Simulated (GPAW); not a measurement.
**Core-hole calculation of the Ni K edge in O vacancy in NiO2 monolayer**

What would an atomic-resolution core-loss or X-ray measurement see at and around this defect? System: O vacancy in NiO2 monolayer.

Calculated with GPAW 26.7.0; X-ray absorption from dipole matrix elements to empty bands, plane-wave PAW PBE.

## 1. The starting structure

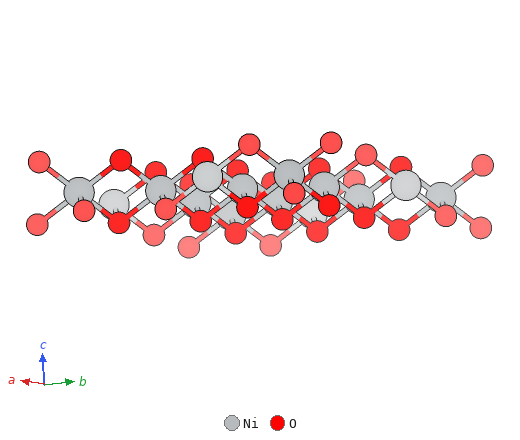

Start, viewed from a free direction; nickel light grey, oxygen red. Some periodic images of atoms are drawn too.

The cell holds 20 atoms: 7 Ni and 13 O. Cell: a = 7.514 Å, b = 7.514 Å, c = 11.500 Å, α = 90.0°, β = 90.0°, γ = 120.0°. It derives from NiO2. O vacancy, neutral, in a 21-site supercell of NiO2 monolayer. Vacuum lies along c.

## 2. Relaxation

The cell was built by hand, so its atoms are relaxed first: near-edge features follow bond lengths closely.

Input file relax.py:

```python
import numpy as np
from ase import Atoms
from ase.parallel import parprint, paropen
from gpaw import GPAW, PW, FermiDirac, Mixer, MixerDif, setup_paths
from ase.optimize import BFGS

atoms = Atoms('Ni7O13',
    cell=[[-7.1, 2.45951215, 0],
     [1.42, -7.37853644, 0],
     [0, 0, 11.5]],
    scaled_positions=[[0, 0, 0.5],
     [0.4285714, 0.1428571, 0.5],
     [0.8571429, 0.2857143, 0.5],
     [0.2857143, 0.4285714, 0.5],
     [0.7142857, 0.5714286, 0.5],
     [0.1428571, 0.7142857, 0.5],
     [0.5714286, 0.8571429, 0.5],
     [0.1904762, 0.952381, 0.5826087],
     [0.6190476, 0.0952381, 0.5826087],
     [0.047619, 0.2380952, 0.5826087],
     [0.4761905, 0.3809524, 0.5826087],
     [0.9047619, 0.5238095, 0.5826087],
     [0.3333333, 0.6666667, 0.5826087],
     [0.952381, 0.7619048, 0.4173913],
     [0.3809524, 0.9047619, 0.4173913],
     [0.8095238, 0.047619, 0.4173913],
     [0.2380952, 0.1904762, 0.4173913],
     [0.6666667, 0.3333333, 0.4173913],
     [0.0952381, 0.4761905, 0.4173913],
     [0.5238095, 0.6190476, 0.4173913]],
    magmoms=[0.3, 0.0, 0.0, 0.0, 0.3, 0.0, 0.3, 0.0, 0.0, 0.0, 0.0, 0.0, 0.0, 0.0, 0.0, 0.0, 0.0, 0.0, 0.0, 0.0],
    pbc=True)
atoms.calc = GPAW(legacy_gpaw=True, mode=PW(450), xc='PBE', setups={},
    kpts={'size': (3, 3, 1), 'gamma': True}, occupations=FermiDirac(0.08),
    charge=0, mixer=MixerDif(0.05, 8, 50), maxiter=150,
    convergence={'density': 0.0001}, txt='relax.txt')
steps = []
opt = BFGS(atoms, logfile='-')
opt.attach(lambda: steps.append([atoms.get_potential_energy(), float(np.linalg.norm(atoms.get_forces(), axis=1).max())]))
done = opt.run(fmax=0.06, steps=35)
out = dict(done=bool(done), steps=steps, frac=atoms.get_scaled_positions().tolist())
import json
with paropen('out.json', 'w') as f:
    json.dump(out, f)
```

Run with:

```
> OMP_NUM_THREADS=1 mpirun -n 4 gpaw python relax.py
```

Numbers of over 12 decimals in the logs are rounded to 6 here.

Log:

```text
Input parameters:
  convergence: {density: 0.0001}
  kpts: {gamma: True,
         size: (3, 3, 1)}
  maxiter: 150
  mixer: {backend: pulay,
          beta: 0.05,
          method: difference,
          nmaxold: 8,
          weight: 50}
  mode: {ecut: 450.000000,
         name: pw}
  occupations: {fixmagmom: False,
                name: fermi-dirac,
                width: 0.08}
  xc: PBE

Initialize ...

[...]
Forces in eV/Ang:
[...]
18 O    -0.00011   -0.00009    0.04013
 19 O     0.01111    0.01434   -0.01517
Step     Time          Energy          fmax
BFGS:    0 22:48:54     -118.982637        0.942606
BFGS:    1 22:51:00     -119.049511        0.517277
BFGS:    2 22:53:14     -119.095186        0.189836
BFGS:    3 22:54:39     -119.099916        0.157854
BFGS:    4 22:56:28     -119.105779        0.065104
BFGS:    5 22:57:37     -119.106501        0.047960
[key lines of the parts left out:]
Converged after 8 iterations.
Dipole moment: (-0.074492, 0.032459, 0.065431) |e|*Ang
Free energy:   -119.106501
Fermi level: -3.17771
```

Elapsed: 12 min, on 4 MPI ranks of Arm Neoverse V2, shared host; peak memory 0.51 GiB; 50 min of CPU time.

In 5 steps the energy fell by 123 meV (energies extrapolated to zero smearing) and the largest force to 0.048 eV/Å. Atom 18 (O; the text counts from 1, the script from 0) is among those that moved most, by 0.04 Å.

## 3. The field without a hole

The ground state comes first: it tells whether the system has a gap, which decides how the excited electron is treated.

Input file scf.py:

```python
import numpy as np
from ase import Atoms
from ase.parallel import parprint, paropen
from gpaw import GPAW, PW, FermiDirac, Mixer, MixerDif, setup_paths
from gpaw.test import gen
setup_paths.insert(0, '.')
gen('Ni', name='nch1s', xcname='PBE', corehole=(1, 0, 0), write_xml=True)
from gpaw.mpi import world
world.barrier()

atoms = Atoms('Ni7O13',
    cell=[[-7.1, 2.45951215, 0],
     [1.42, -7.37853644, 0],
     [0, 0, 11.5]],
    scaled_positions=[[0.9967749, 0.99751, 0.4987546],
     [0.4285723, 0.1428549, 0.5001286],
     [0.8566264, 0.2852829, 0.5002545],
     [0.2861479, 0.4284879, 0.5002573],
     [0.7150197, 0.5746539, 0.4987501],
     [0.1429408, 0.7148021, 0.500257],
     [0.5739214, 0.8564114, 0.4987575],
     [0.1880661, 0.9520451, 0.5828069],
     [0.6193978, 0.0931815, 0.5828084],
     [0.0456175, 0.2357031, 0.5825947],
     [0.4782611, 0.3833563, 0.582804],
     [0.9043594, 0.5258126, 0.5825919],
     [0.3357376, 0.6670725, 0.5825951],
     [0.9485101, 0.7628494, 0.4191204],
     [0.3764008, 0.9054724, 0.4163117],
     [0.808575, 0.0427962, 0.4191191],
     [0.2433656, 0.1950259, 0.4163117],
     [0.6659398, 0.3280507, 0.4163069],
     [0.0952426, 0.476189, 0.4173582],
     [0.5286266, 0.6229244, 0.4191214]],
    magmoms=[0.3, 0.0, 0.0, 0.0, 0.3, 0.0, 0.3, 0.0, 0.0, 0.0, 0.0, 0.0, 0.0, 0.0, 0.0, 0.0, 0.0, 0.0, 0.0, 0.0],
    pbc=True)
atoms.calc = calc = GPAW(legacy_gpaw=True, mode=PW(450), xc='PBE', setups={4: 'nch1s'},
    kpts={'size': (3, 3, 1), 'gamma': True}, occupations=FermiDirac(0.05),
    charge=0, mixer=MixerDif(0.05, 8, 50), maxiter=150,
    convergence={'density': 0.0001}, txt='scf.txt')
energy = atoms.get_potential_energy() + calc.get_reference_energy()
ef = calc.get_fermi_level()
out = dict(energy=energy, fermi=ef, forces=atoms.get_forces().tolist(), magmoms=atoms.get_magnetic_moments().tolist())
parprint(f'all-electron energy {energy:.4f} eV, Fermi level {ef:.4f} eV')
ev = np.array([[calc.get_eigenvalues(k, s) for k in range(len(calc.get_ibz_k_points()))] for s in range(calc.get_number_of_spins())])
out['homo'], out['lumo'], out['counts'] = ev[ev < ef].max(), ev[ev > ef].min(), sorted(set((ev < ef).sum((0, 2)).tolist()))
out['filled'] = (ev[:, 0] < ef).sum(1).tolist()
import json
with paropen('out.json', 'w') as f:
    json.dump(out, f)
```

Run with:

```
> OMP_NUM_THREADS=1 mpirun -n 4 gpaw python scf.py
```

Log:

```text
Input parameters:
  convergence: {density: 0.0001}
  kpts: {gamma: True,
         size: (3, 3, 1)}
  maxiter: 150
  mixer: {backend: pulay,
          beta: 0.05,
          method: difference,
          nmaxold: 8,
          weight: 50}
  mode: {ecut: 450.000000,
         name: pw}
  occupations: {fixmagmom: False,
                name: fermi-dirac,
                width: 0.05}
  setups: {4: nch1s}
  xc: PBE

Initialize ...

[... PAW data sets ...]

Reference energy: -316107.069692  # eV

Spin-polarized calculation.
Initial magnetic moment: 0.900000

[... convergence settings ...]
Symmetries present (total): 1
  [... symmetry matrices ...]

9 k-points: 3 x 3 x 1 Monkhorst-Pack grid
5 k-points in the irreducible part of the Brillouin zone
       k-points in crystal coordinates                weights
   0:     0.00000000    0.00000000    0.00000000          1/9
   1:     0.00000000    0.33333333    0.00000000          2/9
   2:     0.33333333   -0.33333333    0.00000000          2/9
   3:     0.33333333    0.00000000    0.00000000          2/9
   4:     0.33333333    0.33333333    0.00000000          2/9

Wave functions: Plane wave expansion
  Cutoff energy: 450.000 eV
  Number of coefficients (min, max): 12105, 12249
  Pulay-stress correction: 0.000000 eV/Ang^3 (de/decut=0.000000)
  Using FFTW library
  Wavefunction extrapolation:
    Improved wavefunction reuse through dual PAW basis

Occupation numbers: Fermi-Dirac:
  width: 0.0500  # eV

Eigensolver
   Davidson(niter=2)

Densities:
  Coarse grid: 40*40*60 grid
  Fine grid: 80*80*120 grid
  Total Charge: 0.000000

Density mixing:
  Method: difference
  Backend: pulay
  Linear mixing parameter: 0.05
  old densities: 8
  Width of damping distribution: 1.1
  Damping of long wavelength oscillations: 50

[... Hamiltonian set-up ...]
Number of atoms: 20
Number of atomic orbitals: 136
Number of bands in calculation: 119
Number of valence electrons: 190
Bands to converge: occupied

... initialized

Initializing position-dependent things.

Density initialized from atomic densities
Creating initial wave functions:
  119 bands from LCAO basis set

                O

          O Ni   O Ni    O
                   ONi
             NiO     O
        Ni     Ni    ONi

                  O

Atomic positions and initial magnetic moments

Positions:
   0 Ni    -5.660638   -4.908584    5.735678    ( 0.0000,  0.0000,  0.3000)
   1 Ni    -2.840009    0.000019    5.751479    ( 0.0000,  0.0000,  0.0000)
   2 Ni    -5.676946    0.001913    5.752927    ( 0.0000,  0.0000,  0.0000)
   3 Ni    -1.423197   -2.457829    5.752959    ( 0.0000,  0.0000,  0.0000)
   4 Ni    -4.260631   -2.481505    5.735626    ( 0.0000,  0.0000,  0.3000)
   5 Ni     0.000139   -4.922629    5.752955    ( 0.0000,  0.0000,  0.0000)
   6 Ni    -2.858738   -4.907496    5.735711    ( 0.0000,  0.0000,  0.3000)
[...]
17 O     -4.262341   -0.782647    4.787529    ( 0.0000,  0.0000,  0.0000)
  18 O     -0.000034   -3.279328    4.799619    ( 0.0000,  0.0000,  0.0000)
  19 O     -2.868696   -3.296107    4.819896    ( 0.0000,  0.0000,  0.0000)

Unit cell:
           periodic     x           y           z      points  spacing
  1. axis:    yes   -7.100000    2.459512    0.000000    40     0.1627
  2. axis:    yes    1.420000   -7.378536    0.000000    40     0.1627
  3. axis:    yes    0.000000    0.000000   11.500000    60     0.1917

  Lengths:   7.513934   7.513934  11.500000
  Angles:   90.000000  90.000000 120.000000

Effective grid spacing dv^(1/3) = 0.1803

iter:   1  -125.496297                   +0.9002
iter:   2  -122.211690   -0.52  -1.21    +0.2727
iter:   3  -119.870494   -0.86  -1.29    +0.0299
iter:   4  -119.671134   -1.50  -1.47    +0.0192
iter:   5  -119.524721   -1.64  -1.49    -0.0001
iter:   6  -119.523563   -1.60  -1.82    -0.0017
iter:   7  -119.214697   -2.47  -1.96    -0.0006
[...]
iter:  22  -119.102308c  -6.68  -4.73c   -0.0000
iter:  23  -119.102308c  -6.92  -4.91c   -0.0000
iter:  24  -119.102308c  -7.15  -5.04c   -0.0000
iter:  25  -119.102308c  -7.39  -5.21c   -0.0000
iter:  26  -119.102308c  -7.63c -5.51c   +0.0000

Converged after 26 iterations.

Dipole moment: (-0.074103, 0.032823, 0.064972) |e|*Ang

Total magnetic moment: (0.000000, 0.000000, 0.000000)
Local magnetic moments:
   0 Ni ( 0.000000,  0.000000, -0.000001)
   1 Ni ( 0.000000,  0.000000,  0.000000)
   2 Ni ( 0.000000,  0.000000, -0.000000)
   3 Ni ( 0.000000,  0.000000,  0.000000)
   4 Ni ( 0.000000,  0.000000,  0.000001)
   5 Ni ( 0.000000,  0.000000, -0.000000)
   6 Ni ( 0.000000,  0.000000,  0.000000)
   7 O  ( 0.000000,  0.000000, -0.000000)
   8 O  ( 0.000000,  0.000000,  0.000000)
   9 O  ( 0.000000,  0.000000, -0.000000)
  10 O  ( 0.000000,  0.000000,  0.000000)
  11 O  ( 0.000000,  0.000000,  0.000000)
  12 O  ( 0.000000,  0.000000,  0.000000)
  13 O  ( 0.000000,  0.000000,  0.000000)
[...]
17 O  ( 0.000000,  0.000000,  0.000000)
  18 O  ( 0.000000,  0.000000, -0.000000)
  19 O  ( 0.000000,  0.000000, -0.000000)

Energy contributions relative to reference atoms: (reference = -316107.069692)

Kinetic:        +38.659082
Potential:      -35.668906
External:        +0.000000
XC:            -122.094852
Entropy (-ST):   -0.000897
Local:           +0.002817
SIC:             +0.000000
--------------------------
Free energy:   -119.102757
Extrapolated:  -119.102308

Spin contamination: 0.000003 electrons
Showing only first 2 kpts
                      Up                     Down
 Kpt  Band  Eigenvalues  Occupancy  Eigenvalues  Occupancy
  0    93     -3.75182    0.99999     -3.75182    0.99999
  0    94     -3.67460    0.99995     -3.67460    0.99995
  0    95     -2.71290    0.00010     -2.71290    0.00010
  0    96     -2.71273    0.00010     -2.71273    0.00010

  1    93     -3.68185    0.99996     -3.68186    0.99996
  1    94     -3.57555    0.99967     -3.57555    0.99967
  1    95     -2.77412    0.00033     -2.77412    0.00033
  1    96     -2.71066    0.00009     -2.71066    0.00009

Fermi level: -3.17473

Gap: 0.695 eV
Transition (v -> c):
  (s=0, k=4, n=94, [0.33, 0.33, 0.00]) -> (s=0, k=4, n=95, [0.33, 0.33, 0.00])
No difference between direct/indirect transitions

Forces in eV/Ang:
  0 Ni   -0.00480   -0.01422   -0.04614
  1 Ni   -0.00002    0.00001    0.01143
  2 Ni   -0.01343    0.03929   -0.01766
  3 Ni   -0.02735   -0.03134   -0.01743
  4 Ni   -0.00988    0.01120   -0.04646
  5 Ni    0.04069   -0.00805   -0.01744
  6 Ni    0.01451    0.00293   -0.04602
[...]
17 O    -0.00504    0.02131    0.02175
 18 O    -0.00011   -0.00009    0.03869
 19 O     0.01258    0.01461   -0.01567
Scalar-relativistic atomic PBE calculation for Ni (Nickel, Z=28)
Core hole in 1s state (1s occupation: 2.0)
600 radial gridpoints.
|------------------------------------------------|
|------------------------------------------------|
[... the atom generator's iteration count ...]

Energy contributions:
-------------------------
Kinetic:    +1540.929779
XC:           -63.221932
Potential:  -2997.953785
-------------------------
Total:      -1520.245939

state      eigenvalue         ekin         rmax
-----------------------------------------------
1s^2.0 :  -301.662818   390.204282        0.035
2s^2.0 :   -36.071156    72.699164        0.205
2p^6.0 :   -31.042670    70.832382        0.165
3s^2.0 :    -4.079976    15.945930        0.639
3p^6.0 :    -2.623679    13.987349        0.647
3d^8.0 :    -0.326137     8.968058        0.630
4s^2.0 :    -0.207324     1.284088        2.237
4p^0.0 :    -0.045048     0.515423        3.183
-----------------------------------------------
(units: Bohr and Hartree)

Generating PAW setup
Kinetic energy of the core from tauc = 1395.318382
Cutoffs:
rc(s)=2.200
rc(p)=2.280
rc(d)=2.150
rc(vbar)=2.220
rc(comp)=2.180
rc(nct)=2.280

Kinetic energy of the core states: 1382.693043
Charge: 0.0
Core electrons: 12.0
Valence electrons: 16.0
Pseudo-core charge: 0.042185
Shape function alpha=2.104
Pseudo-electron charge 4.261557
state    eigenvalue         norm
--------------------------------
4s(2) :    -0.207324     1.058068
*s    :     0.792676
3p(6) :    -2.623679     0.051383
4p(0) :    -0.045048     1.003472
3d(8) :    -0.326137     0.224367
*d    :     0.673863
--------------------------------

Diagonalizing with gridspacing h=0.050

state   all-electron     PAW
-------------------------------
4s:      -0.207324    -0.207563
3p:      -2.623679    -2.624413
3d:      -0.326137    -0.326889
*f:                    0.070702
-------------------------------
all-electron energy -316226.1720 eV, Fermi level -3.1747 eV
```

It took 3.7 min on 4 MPI ranks; peak memory 0.48 GiB.

The mesh shows a gap of 0.70 eV. The excited electron is kept all the same, which keeps the cell neutral.

## 4. Reference energy of the cell

The photon energy needs a difference of total energies, so the cell and mesh of the coming hole run are first run without a hole.

Changes to scf.py since step 3:

```diff
@@ -37,3 +37,3 @@
 atoms.calc = calc = GPAW(legacy_gpaw=True, mode=PW(450), xc='PBE', setups={4: 'nch1s'},
-    kpts={'size': (3, 3, 1), 'gamma': True}, occupations=FermiDirac(0.05),
+    kpts={'size': (3, 3, 1), 'gamma': True}, occupations=FermiDirac(0.02),
     charge=0, mixer=MixerDif(0.05, 8, 50), maxiter=150,
```

Log:

```text
Input parameters:
  convergence: {density: 0.0001}
  kpts: {gamma: True,
         size: (3, 3, 1)}
  maxiter: 150
  mixer: {backend: pulay,
          beta: 0.05,
          method: difference,
          nmaxold: 8,
          weight: 50}
  mode: {ecut: 450.000000,
         name: pw}
  occupations: {fixmagmom: False,
                name: fermi-dirac,
                width: 0.02}
  setups: {4: nch1s}
  xc: PBE

[...]
*s    :     0.792676
3p(6) :    -2.623679     0.051383
4p(0) :    -0.045048     1.003472
3d(8) :    -0.326137     0.224367
*d    :     0.673863
--------------------------------

Diagonalizing with gridspacing h=0.050

state   all-electron     PAW
-------------------------------
4s:      -0.207324    -0.207563
3p:      -2.623679    -2.624413
3d:      -0.326137    -0.326889
*f:                    0.070702
-------------------------------
all-electron energy -316226.1723 eV, Fermi level -3.1672 eV
[key lines of the parts left out:]
Converged after 26 iterations.
Dipole moment: (-0.074084, 0.032849, 0.064946) |e|*Ang
Free energy:   -119.102654
Fermi level: -3.16721
```

The job ended after 3.7 min (4 MPI ranks; peak memory 0.48 GiB).

Reference energy: -316226.172 eV with the cores included.

(Part 1 of 2 ends here.)

[Banner, clock and machine lines of the logs are left out without a mark of their own.]

[Logs are printed without paths, hosts, clocks, repeated set-up lines and the standing remarks that a program may print on its own settings, such as how far it seeks lower states.]

[Hosts, paths, dates, database ids (printed as entryN), source tags and the programs' standing remarks are cut or masked in the printed files.]

[Lists of maxima count a maximum above −3 eV only where it reaches 4 % of the highest in the window and stands out from its surroundings by 2 % of it (1.5 % where it reaches 55 %); shoulders and weaker maxima are passed over, and of the rest the first, up to two pre-edge ones and the few strongest are named.]
